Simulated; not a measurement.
A free Rf atom in the configuration [Rn] 5f14 6d2 7s2 (high spin). It is put inside a hard spherical wall of varying radius. Theory: scalar-relativistic Kohn-Sham, PBE, spin-polarised, spherical densities, point nucleus (computed with the in-house radial solver). Wanted, and plotted below: the pressure on the wall (left axis) and the energy above the free species (right axis).

The pressure grows from 0.0023 GPa at 12 bohr through 400 GPa at 3.5 bohr to 270000 GPa at 1.5 bohr, and the energy above the free species from 0.00396 eV through 39.5 eV to 2345 eV. The pressure is −dE/dV with V = 4πR³/3.

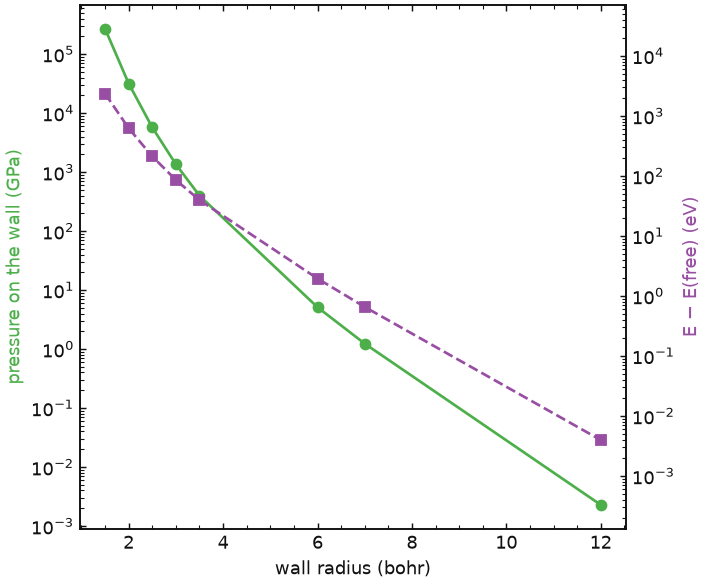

Timing: 10 timed runs behind this took 0.59 to 1.1 s of wall time each (median 0.68 s), on one thread (processor not recorded).
